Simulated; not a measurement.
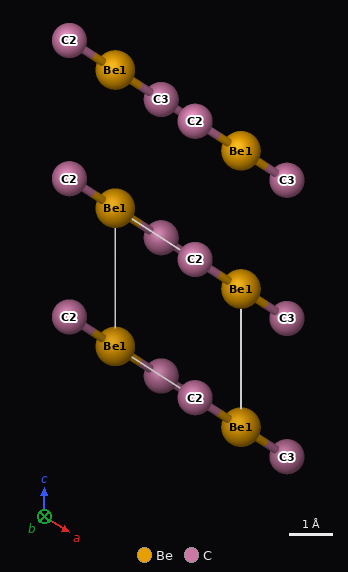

Starting structure of crystalline BeC₂ (a generated structure, set up in I4/mmm). Style: ball-and-stick. Shown: the cell of the calculation, repeated 1 × 1 × 2 with one cell outlined, along the b axis.

Case: relaxed at 3 GPa.

The calculation used DFT PBE, scalar-relativistic, plane waves, PAW.

Input file:
```yaml
crystal:
  lattice:
    - [-1.9491573488, 1.9491573488, 2.310953904]
    - [1.9491573488, -1.9491573488, 2.310953904]
    - [1.9491573488, 1.9491573488, -2.310953904]
  atoms:
    - { symbol: Be, position: [0.0, 0.0, 0.0] }
    - { symbol: C, position: [0.6347033764, 0.6347033764, 0.0] }
    - { symbol: C, position: [0.3652966236, 0.3652966236, 0.0] }
basis:
  ecutwfc: 420
kpoints:
  mp_grid: { grid: [8, 8, 8] }
hamiltonian:
  xc: pbe
scf:
  occupations: { method: fixed }
output:
  forces: true
  stress: true
  eigenvalues: true
relax:
  adjacent_minimum: "off"
  f_tol: 0.001
  max_steps: 60
  cell: { stress_tol: 0.02, p_target: 3.0 }
```

Where does the relaxation end?

After 9 accepted moves (12 points after the start) the energy has risen by 33.4 meV per cell of the calculation. With the target pressure of 3 GPa, the enthalpy E + pV changes by −48.3 meV per cell of the calculation. The largest force component goes from 0.00023 to under 0.0001 eV/Å. The pressure goes from 0.00 to 3.00 GPa. At 3 points the geometry stayed and the basis and grid were re-selected for the new cell (energy shift of 4.1 meV per cell of the calculation at most each time). No atom moves by more than 0.005 Å relative to the cell. The volume changes by −12.4 %, with a = b = c 3.597 → 3.466 Å (−3.6 %), α 114.4° → 116.7°, β 114.4° → 116.7°, γ 100.0° → 95.9°. Among the contacts that change: Be1–C2 1.688 → 1.698 Å. The space group stays I4/mmm (No. 139).

Final geometry:

```xyz
3
Lattice="-1.8198 1.8198 2.3218 1.8198 -1.8198 2.3218 1.8198 1.8198 -2.3218" Properties=species:S:1:pos:R:3 pbc="T T T"
Be    1.8198    1.8198   -2.3218
C     0.0000    0.0000    2.9457
C     0.0000    0.0000    1.6979
```

The end point in the same view:

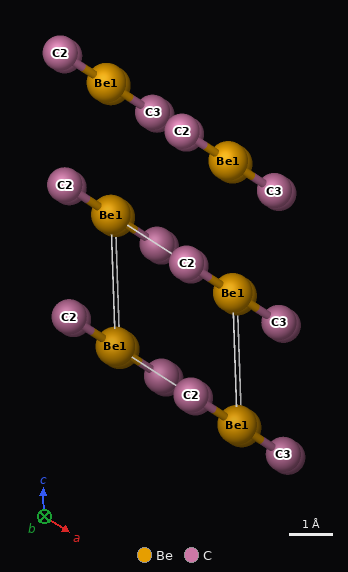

The PBE cell relaxation behind this (3 atoms in its input) took 12 s (wall time) on one thread (processor not recorded). The program was a development build.
